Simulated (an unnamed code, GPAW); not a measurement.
# propane-1,3-diamine between two Pd chains: relaxation, then transmission at several levels, part 2 of 5

Wanted: T(E) of propane-1,3-diamine between two Pd chains at a relaxed geometry in two programs, beside the unrelaxed structure.

GPAW 26.7.0 and the unnamed code; unnamed-code plane waves; relaxation of the junction with the lead ends held; PAW set soft_1 (the session's first sound run).

So far. Step 2 (Relaxing the atoms): The relaxation lowered the energy of the cell by 0.812 eV.

## (3) Plane-wave reference (PBE)

A plane-wave run comes first: its basis does not favour the atoms, so it serves as the reference for the orbital bases.

This step: unnamed-code plane waves; Landauer transmission by layers, zero bias; PAW set soft_1 (unnamed code).

The input, input.yaml:

```yaml
crystal:
  lattice:
    - [9.9799215325, 0.0, 0.0]
    - [0.0, 9.0, 0.0]
    - [0.0, 0.0, 45.9452029616]
  atoms:
    - { symbol: Pd, position: [0.5, 0.5, 0.0272063223] }
    - { symbol: Pd, position: [0.5, 0.5, 0.0816189669] }
    - { symbol: Pd, position: [0.5, 0.5, 0.1360316115] }
    - { symbol: Pd, position: [0.5, 0.5, 0.1904442561] }
    - { symbol: Pd, position: [0.5, 0.5, 0.2448569007] }
    - { symbol: Pd, position: [0.5, 0.5, 0.2992695453] }
    - { symbol: Pd, position: [0.3931200079, 0.5001912035, 0.3480965571] }
    - { symbol: Pd, position: [0.4819130787, 0.500087334, 0.399658029] }
    - { symbol: H, position: [0.3422424734, 0.4101037843, 0.4443857071] }
    - { symbol: H, position: [0.3436086613, 0.5918527491, 0.4444683838] }
    - { symbol: "N", position: [0.4045856508, 0.5004050461, 0.4446091135] }
    - { symbol: H, position: [0.5508459777, 0.4008296721, 0.4710365753] }
    - { symbol: H, position: [0.5522161627, 0.5967323705, 0.4711401336] }
    - { symbol: C, position: [0.4860061369, 0.4993335135, 0.4718081223] }
    - { symbol: H, position: [0.3352208804, 0.4020356726, 0.5000203917] }
    - { symbol: H, position: [0.336661151, 0.5985327611, 0.5001235144] }
    - { symbol: C, position: [0.4020725915, 0.4996883207, 0.5000625346] }
    - { symbol: C, position: [0.4861555793, 0.4985541319, 0.5282965547] }
    - { symbol: H, position: [0.5525522473, 0.5957852631, 0.5290304546] }
    - { symbol: H, position: [0.5508161334, 0.3998814068, 0.5289731139] }
    - { symbol: "N", position: [0.4048617934, 0.4992466681, 0.5555123937] }
    - { symbol: H, position: [0.3439373805, 0.5907307419, 0.5557230252] }
    - { symbol: H, position: [0.3424715542, 0.4089841182, 0.5556956905] }
    - { symbol: Pd, position: [0.4822980497, 0.49856495, 0.6004477422] }
    - { symbol: Pd, position: [0.3928024079, 0.5011392691, 0.651943632] }
    - { symbol: Pd, position: [0.5, 0.5, 0.7007304547] }
    - { symbol: Pd, position: [0.5, 0.5, 0.7551430993] }
    - { symbol: Pd, position: [0.5, 0.5, 0.8095557439] }
    - { symbol: Pd, position: [0.5, 0.5, 0.8639683885] }
    - { symbol: Pd, position: [0.5, 0.5, 0.9183810331] }
    - { symbol: Pd, position: [0.5, 0.5, 0.9727936777] }
kpoints:
  mp_grid: { grid: [1, 1, 2] }
hamiltonian:
  xc: pbe
  pseudopotentials: { kind: paw, paw: { folder: soft_1 } }
scf:
  occupations: { method: fermi_dirac, width: 0.1 }
output:
  transmission:
    leads: [[0, 1]]
    e_range: [-2, 2]
    de: 0.025
    kmesh: [1, 1]
    reduced_basis: true
  write_potential: true
  write_density: true
  volumetric_format: npy
```

Started as:

```sh
> dft run input.yaml --threads 4 --pin off --max-ram 8192MiB --backend cpu --events-out ev --progress --plain --runs-dir out
```

Numbers of over 12 decimals in the logs are rounded to 6 here.

Output:

```text
[...]
Crystal: 31 atoms, lattice volume = 4126.766 Å³
Basis set: ecut = 420 eV, 80679 PW (Γ)
Bands: 192, of which v1, the nominal top of the filled ones, is band 160 counted from 1 (159 counted from 0)
Symmetry: 1 space group operations
[...]
k-points: 2
[...]
SCF iter   1: F=—  HF=-113232.327070 eV  |F-HF|=—  |Δ(HF+E_count)|=         —  Δρ=4.59e-2  dr2=1.14e2  ethr=3.10e-3  ⟨swp⟩=15.0  Hψ=2255  notcnv=0
[...]
SCF iter  16: F=-113209.858211 eV  HF=-113209.858212 eV  |F-HF|=5.70e-8  |Δ(HF+E_count)|=   3.68e-9  Δρ=9.41e-7  dr2=7.03e-8  ethr=3.13e-11  ⟨swp⟩=21.0  Hψ=1569  notcnv=0
[...]
SCF 1 converged in 16 iterations: F = -113209.858211 eV  dr2 = 7.03e-8
[...]
transmission: 58 of 348 steps passed
transmission: 116 of 348 steps passed
[...]
transmission: 348 of 348 steps passed
WARN: The output density's exchange-correlation potential varies sharply where the density is thin. Do not read a vacuum level from v_tot or v_xc, or from such a field of the output density. On a cell that repeats whose density bears no net charge and no dipole along the vacuum's axis use v_es (v_loc + v_h of the components); under efield.dipole_correction with no amplitude use v_es + v_field, which holds any externa [...]
SCF converged after 16 iterations
Free energy (F): -113209.858211 eV
[...]
Internal energy: -113208.195486 eV  (E = F + TS)
E sigma→0 (E₀):  -113209.026849 eV
Entropy (-TS):   -1.662725 eV (-53.636 meV/atom)
Fermi energy:    -3.243511 eV
[...]
--- Band table (eV) ---
  k-point 0: bands = [... 156 lower, -3.3598, -3.3540, -3.3422, -3.2427, -3.2295, -3.2029, -3.1661, -3.1397, ... 28 higher]
  k-point 1: bands = [... 156 lower, -3.3626, -3.3451, -3.3434, -3.2429, -3.2257, -3.1996, -3.1700, -3.1397, ... 28 higher]
--- Transmission ---
  basis      : 795 plane waves across, 58 finite elements along
  points     : 1, standing for a mesh of 1 x 1
  filling    : by the input's occupations and mesh, since the crystals that have channels conduct as metals do. If one of these is a semiconductor, that mesh has misplaced its level
  energies   : 161 from -2.000000 to 2.000000 eV about the Fermi level, 0.025000 eV apart; the leads are filled to 0.000000 eV, and channels, transmission and decay are at 0.000000 eV
  crystal 0  : Pd1, at the sites [0, 1], period 2.5000 Å, over 30.00 Å; its Hamiltonian steps by up to 1.9 meV
    offset         : up to 0.0000 Å between an atom of the period and one for which it stands
    filled         : 11.1 meV under the level at which it is neutral
    channels       : 4.000000e0 a spin
    conductance    : 3.4408e14 S/m² at 300 K; may be off by some 0.0 % by where its bands' edges are placed, 0.2 % from the distance to neutral
  junction   : crystal 0 to crystal 0, 0.70 to 44.14 Å
    transmission   : 1.816867e-2 a spin
    error estimate : 4.244649e-6 a spin from the reduction of the transverse basis, at the most 1.221257e-4 at -0.625000 eV
    conductance    : 1.6048e12 S/m² at 300 K (1.6046e12 on every other energy)
    error estimate : 0.0 % from the energy spacing and 0.1 % from band edges of the leads and from resonances (wavevectors taken as independent; lower de), 0.0 % from the reduction of the transverse basis, 0.8 % from the steps of its leads' Hamiltonians or their offsets (lay more layers), 2.5 % from the distance to neutral
    resistance     : 6.2021e-1 Ω µm² beyond half of each lead's own
```

Elapsed: 4.1 min, on 4 threads of Arm Neoverse V1, shared host; peak memory 7 GiB.

This step gave:

| Property | Result |
| --- | --- |
| free energy | -113209.8582 eV |
| lead level | 0 eV from the Fermi level |
| transmission at the Fermi level (one spin) | 0.01817 |
| open channels of the lead at the Fermi level (one spin) | 4 |
| step of the potential along the lead | 1.9 meV |
| offset of the lead | 0 Å |
| filling of the lead less its bulk value, in size | 11.1 meV |
| conductance | 0.01860 G₀ |

One spin. The transmission, zone mean by energy, zero at the Fermi level:

```csv
energy (eV),"transmission, zone mean"
-2.000,0.00203
-1.800,0.00273
-1.600,0.00568
-1.400,0.0196
-1.200,0.104
-1.000,0.0142
-0.800,0.0160
-0.600,0.0433
-0.525,0.0584
-0.400,0.0331
-0.325,0.0611
-0.200,0.0214
0.000,0.0182
0.150,0.0309
0.200,0.0236
0.400,0.0141
0.600,0.0106
0.800,0.00895
1.000,0.00799
1.200,0.00757
1.400,0.00782
1.600,0.00960
1.800,0.0171
2.000,0.0728
```

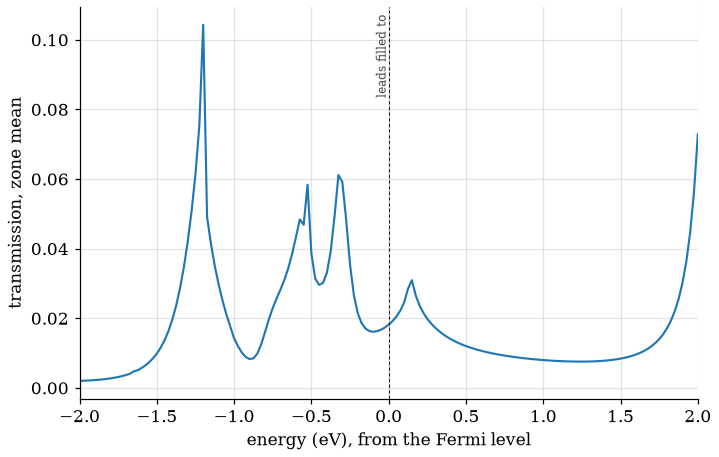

Transmission, zone mean against energy.

One spin. Open channels, zone mean against energy, zero at the Fermi level:

```csv
energy (eV),"open channels, zone mean"
-2.0000,3
-1.7500,3
-1.5000,3
-1.2500,3
-1.0000,5
-0.7500,5
-0.5000,4
-0.2500,4
0.0000,4
0.2500,1
0.5000,1
0.7500,1
1.0000,1
1.2500,1
1.5000,1
1.7500,1
2.0000,1
```

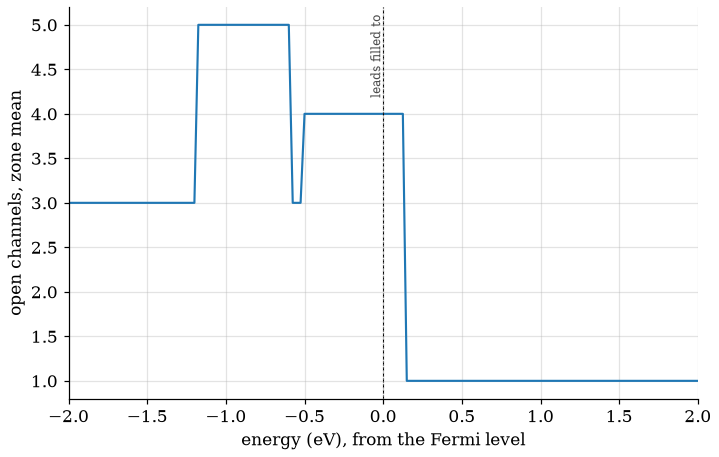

Open channels, zone mean against energy.

Crystal 0, spin -, k parallel (0, 0); distinct values, listed up to 1.5 1/Å. The Im kz of the slowest decaying states by energy, zero at the Fermi level:

```csv
energy (eV),decay 1 (Å⁻¹),decay 2 (Å⁻¹),decay 3 (Å⁻¹),decay 4 (Å⁻¹)
-2.000,0.728,0.819,0.819,1.33
-1.500,0.542,0.542,0.596,1.28
-1.000,0.419,1.23,1.26,1.26
-0.500,0.265,0.266,1.18,1.21
0.000,0.656,1.13,1.15,1.15
0.500,0.205,0.205,0.266,0.825
1.000,0.288,0.289,0.411,0.932
1.500,0.323,0.324,0.509,0.957
2.000,0.325,0.327,0.582,0.884
```

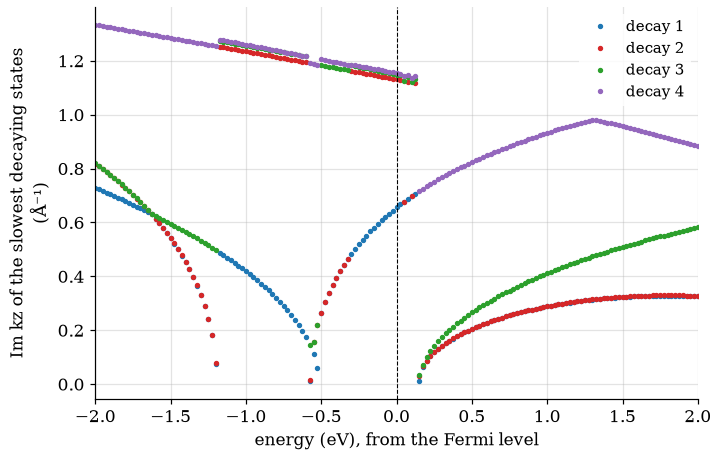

Im kz of the slowest decaying states against energy.

Crystal 0, spin -, k parallel (0, 0). Table of Re kz of states that move upwards by energy, zero at the Fermi level:

```csv
energy (eV),channel 1 (Å⁻¹),channel 2 (Å⁻¹),channel 3 (Å⁻¹),channel 4 (Å⁻¹),channel 5 (Å⁻¹)
-2.0000,-0.781,-0.781,0.603,-,-
-1.7500,-0.694,-0.694,0.646,-,-
-1.5000,-0.616,-0.615,0.689,-,-
-1.2500,-0.542,-0.542,0.735,-,-
-1.0000,-0.470,-0.470,0.486,0.486,0.783
-0.7500,-0.399,-0.398,0.818,0.818,0.837
-0.5000,-0.325,-0.325,0.0748,0.899,-
-0.2500,-0.244,-0.243,0.307,0.975,-
0.0000,-0.141,-0.140,0.425,1.08,-
0.2500,0.513,-,-,-,-
0.5000,0.584,-,-,-,-
0.7500,0.644,-,-,-,-
1.0000,0.695,-,-,-,-
1.2500,0.740,-,-,-,-
1.5000,0.781,-,-,-,-
1.7500,0.818,-,-,-,-
2.0000,0.853,-,-,-,-
```

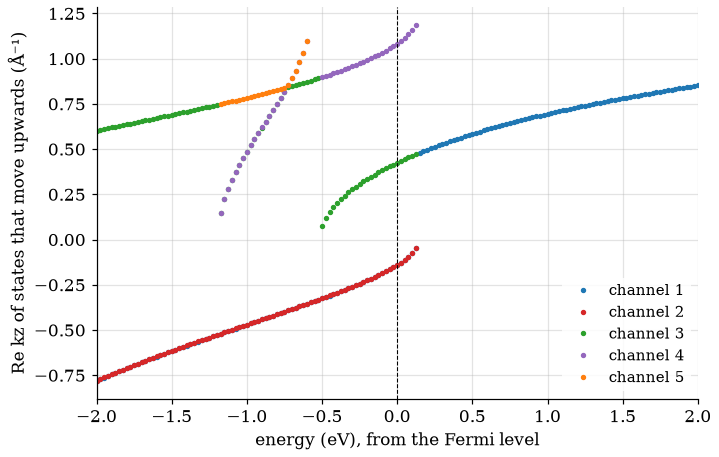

Re kz of states that move upwards against energy.

The electrostatic potential energy of an electron (with the applied field's), less the Fermi level, planar mean oscillates, so the rows of the table below give means over windows of 2.5 Å about each position, cut where the curve ends. Its first 14 maxima inside the range that stand out by 2 % of the span (Å: eV): 2.4: 5.06, 5.0: 5.05, 7.5: 5.05, 10.1: 5.01, 12.5: 4.96, 14.8: 4.71, 17.1: 4.43, 19.4: 3.61, 21.0: 2.50, 22.3: 2.45, 23.7: 2.45, 25.0: 2.50, 26.6: 3.61, 28.9: 4.43. Its first 14 minima: 1.3: 3.55, 3.7: 3.55, 6.3: 3.55, 8.8: 3.53, 11.2: 3.47, 13.8: 3.41, 16.1: 3.23, 18.4: 2.68, 20.5: 1.97, 21.7: 1.63, 23.0: 1.58, 24.3: 1.63, 25.4: 1.97, 27.6: 2.68.

The electrostatic potential energy of an electron (with the applied field's), less the Fermi level, planar mean by z; means over each step:

```csv
z (Å),"electrostatic potential energy of an electron (with the applied field's), less the Fermi level, planar mean (eV)"
0.0,4.36
2.5,4.36
5.0,4.35
7.5,4.35
10.0,4.31
12.5,4.25
15.0,3.95
17.5,3.63
20.0,2.82
22.5,2.04
25.0,2.27
27.5,3.38
30.0,3.98
32.5,4.21
35.0,4.28
37.5,4.34
40.0,4.35
42.5,4.36
45.0,4.21
```

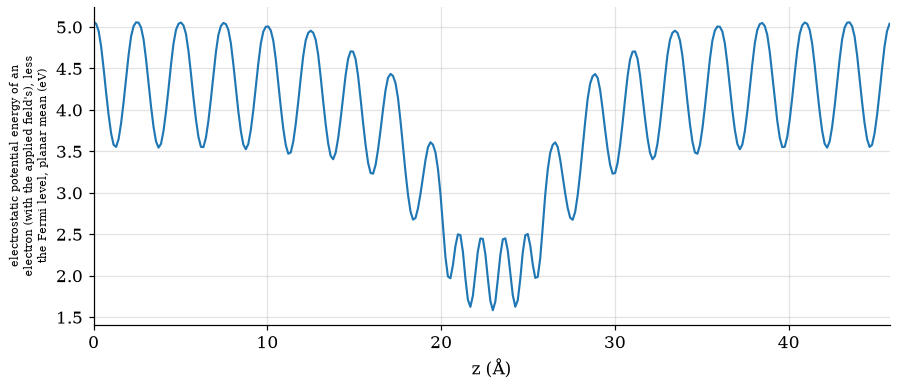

Electrostatic potential energy of an electron (with the applied field's), less the Fermi level, planar mean against z.

The valence density, planar mean oscillates, so the rows of the table below give means over windows of 5 Å about each position, cut where the curve ends. Its first 14 maxima inside the range that stand out by 2 % of the span (Å: e/Å³): 1.3: 0.194, 3.7: 0.195, 6.3: 0.192, 8.8: 0.195, 11.2: 0.194, 13.8: 0.195, 15.9: 0.194, 18.4: 0.196, 20.4: 0.0762, 21.7: 0.0631, 23.0: 0.0630, 24.3: 0.0631, 25.6: 0.0764, 27.6: 0.196. Its first 14 minima: 2.4: 0.0136, 5.0: 0.0134, 7.5: 0.0135, 10.1: 0.0135, 12.5: 0.0134, 14.9: 0.0190, 17.2: 0.0154, 19.5: 0.0166, 21.1: 0.0430, 22.3: 0.0404, 23.7: 0.0404, 24.8: 0.0429, 26.4: 0.0166, 28.7: 0.0155.

Valence density, planar mean against z; means over each step:

```csv
z (Å),"valence density, planar mean (e/Å³)"
0,0.0802
5,0.0802
10,0.0802
15,0.0816
20,0.0691
25,0.0571
30,0.0944
35,0.0802
40,0.0803
45,0.0742
```

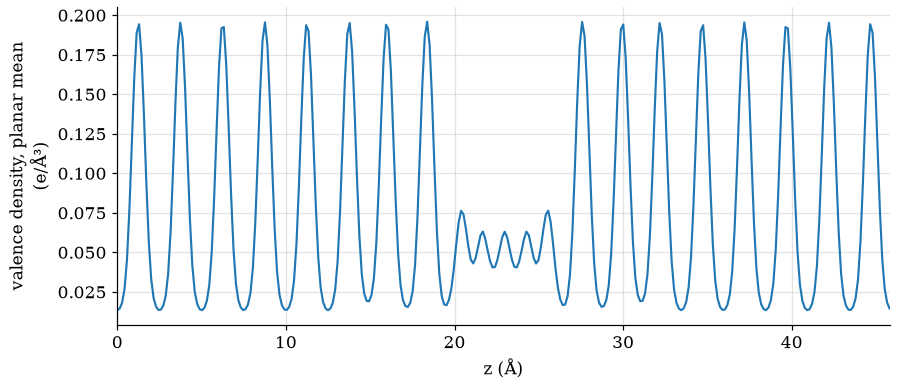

Valence density, planar mean against z.

T at the Fermi level is 0.0182 of 4 open channels a spin.

[end of part 2 of 5]

[Logs are printed without paths, hosts, clocks, repeated set-up lines and the standing remarks that a program may print on its own settings, such as how far it seeks lower states.]

[Hosts, paths, dates, database ids (printed as entryN), source tags and the programs' standing remarks are cut or masked in the printed files.]
